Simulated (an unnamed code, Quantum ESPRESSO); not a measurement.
# Charging Ti2CS2 MXene, 1 layer, part 2 of 6

How does the Fermi level of Ti2CS2 MXene, 1 layer move as charge is added against a counter-electrode?

Quantum ESPRESSO 7.5; plane-wave DFT, PBEsol, GBRV ultrasoft pseudopotentials; geometry by the unnamed code with PAW datasets.

So far: Starting point; Geometry from the unnamed code.

### Step 3. Self-consistent run: charge -0.025 e

ESM with bc3 puts vacuum below and a metal electrode at the cell's upper end, z = c/2, which holds the counter charge and sets the zero of potential. tot_charge counts missing electrons, so a negative value adds electrons. The energies and forces that the log prints for charged cells are not used here.

Level of this step: plane-wave DFT, PBEsol, GBRV ultrasoft pseudopotentials (Quantum ESPRESSO 7.5).

Input file q0.in:

```
&control
  prefix = 'q0'
  outdir = './out'
  pseudo_dir = './pseudo'
  calculation = 'scf'
  tprnfor = .true.
/
&system
  ibrav = 0
  nat = 5
  ntyp = 3
  ecutwfc = 40
  ecutrho = 200
  occupations = 'smearing'
  smearing = 'fd'
  degauss = 0.004
  assume_isolated = 'esm'
  esm_bc = 'bc3'
  tot_charge = -0.025
/
&electrons
  conv_thr = 1e-08
  mixing_beta = 0.4
  electron_maxstep = 120
  mixing_mode = 'local-TF'
/
ATOMIC_SPECIES
  S   32.0600  s_pbesol_v1.4.uspp.F.UPF
  Ti  47.8670  ti_pbesol_v1.4.uspp.F.UPF
  C   12.0110  c_pbesol_v1.2.uspp.F.UPF
CELL_PARAMETERS angstrom
  3.19745650607631 0.00000000000000 0.00000000000000
  -1.59872825303815 2.76907856175791 0.00000000000000
  0.00000000000000 0.00000000000000 21.90849201660000
ATOMIC_POSITIONS crystal
  S   0.333333333333 0.666666666667 -0.080271726951
  Ti  0.666666666667 0.333333333333 -0.009853191024
  C   -0.000000000000 -0.000000000000 0.045644373018
  Ti  0.333333333333 0.666666666667 0.101141967583
  S   0.666666666667 0.333333333333 0.171560529416
K_POINTS automatic
  24 24 1 0 0 0
```

Command:

```bash
$ OMP_NUM_THREADS=1 mpirun -n 4 pw.x -nk 4 -in q0.in > q0.out
```

What it wrote:

```text
Program PWSCF v.7.5 starts
[citation notice left out]

     Parallel version (MPI & OpenMP), running on       4 processor cores
     Number of MPI processes:                 4
     Threads/MPI process:                     1

     MPI processes distributed on     1 nodes
[...]
Current dimensions of program PWSCF are:
     Max number of different atomic species (ntypx) = 10
     Max number of k-points (npk) =  40000
     Max angular momentum in pseudopotentials (lmaxx) =  4
     Message from routine setup:
     using ibrav=0 with symmetry is DISCOURAGED, use correct ibrav instead

     K-points division:     npool     =       4
     Subspace diagonalization in iterative solution of the eigenvalue problem:
     a serial algorithm will be used

     G-vector sticks info
     --------------------
     sticks:   dense  smooth     PW     G-vecs:    dense   smooth      PW
     Sum         499     397    121                62569    44591    7665

     Using Slab Decomposition

     bravais-lattice index     =            0
     lattice parameter (alat)  =       6.0423  a.u.
     unit-cell volume          =    1309.0282 (a.u.)^3
     number of atoms/cell      =            5
     number of atomic types    =            3
     number of electrons       =        40.02
     number of Kohn-Sham states=           24
     kinetic-energy cutoff     =      40.0000  Ry
     charge density cutoff     =     200.0000  Ry
     scf convergence threshold =      1.0E-08
     mixing beta               =       0.4000
     number of iterations used =            8  local-TF  mixing
     Exchange-correlation= SLA  PW   PSX  PSC
                           (   1   4  10   8   0   0   0)

     Effective Screening Medium Method
     =================================
     Boundary Conditions: Vacuum-Slab-Metal
     total charge in unit cell        =  -0.0250
     grid points for fit at edges     =        4

     celldm(1)=   6.042317  celldm(2)=   0.000000  celldm(3)=   0.000000
     celldm(4)=   0.000000  celldm(5)=   0.000000  celldm(6)=   0.000000

     crystal axes: (cart. coord. in units of alat)
               a(1) = (   1.000000   0.000000   0.000000 )
               a(2) = (  -0.500000   0.866025   0.000000 )
               a(3) = (   0.000000   0.000000   6.851850 )

     reciprocal axes: (cart. coord. in units 2 pi/alat)
               b(1) = (  1.000000  0.577350 -0.000000 )
               b(2) = (  0.000000  1.154701  0.000000 )
               b(3) = (  0.000000 -0.000000  0.145946 )

     PseudoPot. # 1 for S  read from file:
     ./pseudo/s_pbesol_v1.4.uspp.F.UPF
     Pseudo is Ultrasoft + core correction, Zval =  6.0
     Generated by new atomic code, or converted to UPF format
     Using radial grid of  907 points,  6 beta functions with:
                l(1) =   0
                l(2) =   0
                l(3) =   1
                l(4) =   1
                l(5) =   2
                l(6) =   2
     Q(r) pseudized with  8 coefficients,  rinner =    1.300   1.300   1.300
                                                       1.300   1.300

     PseudoPot. # 2 for Ti read from file:
     ./pseudo/ti_pbesol_v1.4.uspp.F.UPF
     Pseudo is Ultrasoft + core correction, Zval = 12.0
     Generated by new atomic code, or converted to UPF format
     Using radial grid of  851 points,  6 beta functions with:
                l(1) =   0
                l(2) =   0
                l(3) =   1
                l(4) =   1
                l(5) =   2
                l(6) =   2
     Q(r) pseudized with  6 coefficients,  rinner =    1.000   1.000   1.000
                                                       1.000   1.000

     PseudoPot. # 3 for C  read from file:
     ./pseudo/c_pbesol_v1.2.uspp.F.UPF
     Pseudo is Ultrasoft + core correction, Zval =  4.0
     Generated by new atomic code, or converted to UPF format
     Using radial grid of  721 points,  4 beta functions with:
                l(1) =   0
                l(2) =   0
                l(3) =   1
                l(4) =   1
     Q(r) pseudized with  8 coefficients,  rinner =    1.100   1.100   1.100

     atomic species   valence    mass     pseudopotential
     S                 6.00    32.06000     S ( 1.00)
     Ti               12.00    47.86700     Ti( 1.00)
     C                 4.00    12.01100     C ( 1.00)

      6 Sym. Ops. (no inversion) found

   Cartesian axes

     site n.     atom                  positions (alat units)
         1        S      tau(   1) = (  -0.0000000   0.5773503  -0.5500098  )
         2        Ti     tau(   2) = (   0.5000000   0.2886751  -0.0675126  )
         3        C      tau(   3) = (   0.0000000   0.0000000   0.3127484  )
         4        Ti     tau(   4) = (  -0.0000000   0.5773503   0.6930096  )
         5        S      tau(   5) = (   0.5000000   0.2886751   1.1755070  )

     number of k points=    61  Fermi-Dirac smearing, width (Ry)=  0.0040
                       cart. coord. in units 2pi/alat
        k(    1) = (   0.0000000   0.0000000   0.0000000), wk =   0.0034722
        k(    2) = (   0.0000000   0.0481125   0.0000000), wk =   0.0208333
        k(    3) = (   0.0000000   0.0962250   0.0000000), wk =   0.0208333
        k(    4) = (   0.0000000   0.1443376   0.0000000), wk =   0.0208333
        k(    5) = (   0.0000000   0.1924501   0.0000000), wk =   0.0208333
        k(    6) = (   0.0000000   0.2405626   0.0000000), wk =   0.0208333
        k(    7) = (   0.0000000   0.2886751   0.0000000), wk =   0.0208333
        k(    8) = (   0.0000000   0.3367877   0.0000000), wk =   0.0208333
        k(    9) = (   0.0000000   0.3849002   0.0000000), wk =   0.0208333
        k(   10) = (   0.0000000   0.4330127   0.0000000), wk =   0.0208333
[...]
k(   61) = (   0.3333333   0.5773503   0.0000000), wk =   0.0069444

     Dense  grid:    62569 G-vectors     FFT dimensions: (  27,  27, 192)

     Smooth grid:    44591 G-vectors     FFT dimensions: (  25,  25, 180)

     Check: negative core charge=   -0.000002

     Initial potential from superposition of free atoms

     starting charge      37.9998, renormalised to      40.0250

     negative rho (up, down):  6.542E-03 0.000E+00
     Starting wfcs are   32 randomized atomic wfcs

     Self-consistent Calculation

     iteration #  1     ecut=    40.00 Ry     beta= 0.40
     Davidson diagonalization with overlap
[...]
iteration #  7     ecut=    40.00 Ry     beta= 0.40
[...]
negative rho (up, down):  3.355E-03 0.000E+00

[...]
total energy              =    -298.24385859 Ry
     estimated scf accuracy    <       0.26583879 Ry

     iteration #  8     ecut=    40.00 Ry     beta= 0.40
[...]
negative rho (up, down):  2.909E-03 0.000E+00

[...]
total energy              =    -298.24569233 Ry
     estimated scf accuracy    <       0.59375565 Ry

     iteration #  9     ecut=    40.00 Ry     beta= 0.40
[...]
negative rho (up, down):  3.011E-03 0.000E+00

[...]
total energy              =    -298.17424831 Ry
     estimated scf accuracy    <       0.26426831 Ry

     iteration # 10     ecut=    40.00 Ry     beta= 0.40
[...]
negative rho (up, down):  2.799E-03 0.000E+00

[...]
total energy              =    -298.18499037 Ry
     estimated scf accuracy    <       0.06837287 Ry

     iteration # 11     ecut=    40.00 Ry     beta= 0.40
[...]
negative rho (up, down):  2.505E-03 0.000E+00

[...]
total energy              =    -298.27936347 Ry
     estimated scf accuracy    <       0.14620199 Ry

     iteration # 12     ecut=    40.00 Ry     beta= 0.40
[...]
negative rho (up, down):  2.532E-03 0.000E+00

[...]
total energy              =    -298.27549157 Ry
     estimated scf accuracy    <       0.25669365 Ry

[... 24 further iterations ...]
     iteration # 37     ecut=    40.00 Ry     beta= 0.40
[...]
negative rho (up, down):  5.595E-03 0.000E+00

[...]
total energy              =    -298.20470265 Ry
     estimated scf accuracy    <       0.00001693 Ry

     iteration # 38     ecut=    40.00 Ry     beta= 0.40
[...]
negative rho (up, down):  5.599E-03 0.000E+00

[...]
total energy              =    -298.20463687 Ry
     estimated scf accuracy    <       0.00000760 Ry

     iteration # 39     ecut=    40.00 Ry     beta= 0.40
[...]
negative rho (up, down):  5.642E-03 0.000E+00

[...]
total energy              =    -298.20458704 Ry
     estimated scf accuracy    <       0.00000143 Ry

     iteration # 40     ecut=    40.00 Ry     beta= 0.40
[...]
negative rho (up, down):  5.637E-03 0.000E+00

[...]
total energy              =    -298.20461805 Ry
     estimated scf accuracy    <       0.00000386 Ry

     iteration # 41     ecut=    40.00 Ry     beta= 0.40
[...]
negative rho (up, down):  5.636E-03 0.000E+00

[...]
total energy              =    -298.20462965 Ry
     estimated scf accuracy    <       0.00000006 Ry

     iteration # 42     ecut=    40.00 Ry     beta= 0.40
[...]
c_bands:  2 eigenvalues not converged
     c_bands:  4 eigenvalues not converged
     c_bands:  1 eigenvalues not converged
     c_bands:  2 eigenvalues not converged
     c_bands:  1 eigenvalues not converged
     c_bands:  2 eigenvalues not converged
     c_bands:  3 eigenvalues not converged
     c_bands:  1 eigenvalues not converged
[...]
negative rho (up, down):  5.644E-03 0.000E+00

[...]
total energy              =    -298.20463021 Ry
     estimated scf accuracy    <       0.00000121 Ry

     iteration # 43     ecut=    40.00 Ry     beta= 0.40
[...]
negative rho (up, down):  5.648E-03 0.000E+00

[...]
total energy              =    -298.20461924 Ry
     estimated scf accuracy    <       0.00000033 Ry

     iteration # 44     ecut=    40.00 Ry     beta= 0.40
[...]
c_bands:  1 eigenvalues not converged
[...]
negative rho (up, down):  5.645E-03 0.000E+00

[...]
total energy              =    -298.20462509 Ry
     estimated scf accuracy    <       0.00000012 Ry

     iteration # 45     ecut=    40.00 Ry     beta= 0.40
[...]
negative rho (up, down):  5.643E-03 0.000E+00

[...]
total energy              =    -298.20462634 Ry
     estimated scf accuracy    <       0.00000006 Ry

     iteration # 46     ecut=    40.00 Ry     beta= 0.40
[...]
negative rho (up, down):  5.647E-03 0.000E+00

[...]
End of self-consistent calculation

          k = 0.0000 0.0000 0.0000 (  5531 PWs)   bands (ev):

   -59.5469 -59.5068 -36.0257 -35.7994 -35.7994 -35.7924 -35.7651 -35.7651
   -16.2611 -16.0053 -13.3611  -8.0481  -5.8813  -5.4945  -5.4945  -3.7916
    -3.7916  -3.7604  -2.1944  -2.1929  -1.9833  -1.8620  -1.8606  -0.9852

          k = 0.0000 0.0481 0.0000 (  5525 PWs)   bands (ev):

   -59.5463 -59.5064 -36.0243 -35.8090 -35.8008 -35.7874 -35.7688 -35.7656
   -16.2365 -15.9852 -13.3503  -8.0160  -5.9848  -5.4840  -5.3998  -4.0748
    -3.7949  -3.5669  -2.4497  -2.3810  -2.0598  -1.7104  -1.6601  -0.9778

          k = 0.0000 0.0962 0.0000 (  5527 PWs)   bands (ev):

   -59.5445 -59.5054 -36.0203 -35.8266 -35.8048 -35.7855 -35.7776 -35.7673
   -16.1639 -15.9256 -13.3186  -7.9210  -6.1746  -5.4542  -5.2375  -4.4382
    -3.8085  -3.4676  -2.9382  -2.6650  -2.1387  -1.5451  -1.4687  -0.9376

          k = 0.0000 0.1443 0.0000 (  5543 PWs)   bands (ev):

   -59.5416 -59.5037 -36.0141 -35.8500 -35.8111 -35.8001 -35.7784 -35.7701
   -16.0460 -15.8286 -13.2674  -7.7668  -6.3704  -5.4106  -5.0966  -4.8370
    -3.8415  -3.6070  -3.3840  -2.9292  -2.2728  -1.4634  -1.3442  -0.8644

          k = 0.0000 0.1925 0.0000 (  5563 PWs)   bands (ev):

   -59.5377 -59.5016 -36.0066 -35.8781 -35.8223 -35.8191 -35.7777 -35.7739
   -15.8878 -15.6978 -13.1988  -7.5605  -6.5490  -5.3629  -5.2925  -4.9659
    -4.2030  -3.9033  -3.5095  -3.1445  -2.4603  -1.4101  -1.2497  -0.7602

          k = 0.0000 0.2406 0.0000 (  5581 PWs)   bands (ev):

   -59.5332 -59.4992 -35.9995 -35.9094 -35.8465 -35.8282 -35.7785 -35.7780
   -15.6964 -15.5385 -13.1154  -7.3165  -6.6966  -5.7252  -5.3242  -4.9969
    -4.7754  -3.9909  -3.6648  -3.3010  -2.6714  -1.3387  -1.1587  -0.6601

[...]
the Fermi energy is    -3.0445 ev

!    total energy              =    -298.20462409 Ry
     estimated scf accuracy    <          8.0E-09 Ry
     smearing contrib. (-TS)   =      -0.00086169 Ry
     internal energy E=F+TS    =    -298.20376240 Ry

     The total energy is F=E-TS. E is the sum of the following terms:
     one-electron contribution =  -21464.78014975 Ry
     hartree contribution      =   10728.88552585 Ry
     xc contribution           =     -56.04666359 Ry
     ewald contribution        =   10493.73752510 Ry

     convergence has been achieved in  46 iterations

     negative rho (up, down):  5.647E-03 0.000E+00

     Forces acting on atoms (cartesian axes, Ry/au):

     atom    1 type  1   force =     0.00000000   -0.00000000    0.01157911
     atom    2 type  2   force =    -0.00000000   -0.00000000    0.00194357
     atom    3 type  3   force =     0.00000000   -0.00000000    0.00112244
     atom    4 type  2   force =     0.00000000   -0.00000000   -0.00395735
     atom    5 type  1   force =     0.00000000   -0.00000000   -0.01042767

     Total force =     0.016233     Total SCF correction =     0.000348

[...]
=------------------------------------------------------------------------------=
   JOB DONE.
=------------------------------------------------------------------------------=
[...]
```

Hardware: 4 MPI ranks of Arm Neoverse V2, shared host.

This step gave:

- Fermi energy: -3.045 eV
- vacuum line at the lower end of the cell, over the Fermi level: 6.200 eV
- slope of the potential above: -0.5103 eV/Å
- vacuum line at the upper end of the cell, over the Fermi level: 3.045 eV

The potential energy, planar mean oscillates, so the rows of the table below give means over windows of 1 Å about each position, cut where the curve ends. Its maxima inside the range that stand out by 2 % of the span (Å: eV): -1.0: -4.30, 0.6: -5.84, 1.5: -5.89, 3.1: -4.41, 5.6: 5.61. Its minima: -1.7: -12.7, -0.2: -16.0, 1.0: -8.19, 2.2: -15.9, 3.8: -12.7.

Electrostatic potential energy of an electron; zero at the Fermi level. Potential energy, planar mean against z; means over each step:

| z (Å) | potential energy, planar mean (eV) |
| --- | --- |
| -10 | 6.20 |
| -9 | 6.20 |
| -8 | 6.20 |
| -7 | 6.20 |
| -6 | 6.20 |
| -5 | 6.20 |
| -4 | 6.14 |
| -3 | 4.76 |
| -2 | -7.89 |
| -1 | -7.36 |
| 0 | -12.2 |
| 1 | -6.97 |
| 2 | -12.3 |
| 3 | -7.40 |
| 4 | -7.91 |
| 5 | 4.51 |
| 6 | 5.50 |
| 7 | 5.06 |
| 8 | 4.55 |
| 9 | 4.04 |
| 10 | 3.53 |

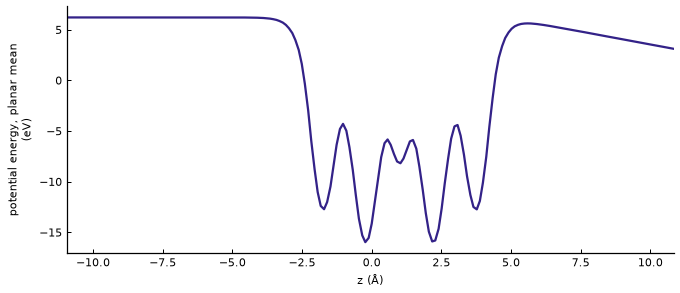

Potential energy, planar mean against z.

The run needed 46 iterations to bring the estimated error under 1e-08 Ry.

Inside the slab this potential holds the local part of the pseudopotentials, which can be repulsive at the nuclei; only its value in the vacuum has a meaning of its own.

Gauss's law asks for a slope of 180.95 q/A = -0.511 eV/Å in the gap; the run gives -0.510.

(Continued in part 3 of 6.)

[Logs are printed without paths, hosts, clocks, repeated set-up lines and the standing remarks that a program may print on its own settings, such as how far it seeks lower states.]

[Hosts, paths, dates, database ids (printed as entryN), source tags and the programs' standing remarks are cut or masked in the printed files.]

[Maps of the electrostatic potential energy from the unnamed code leave out the sawtooth potential of an applied field or a dipole correction, so their vacuum need not be flat; planar profiles and work functions include it.]
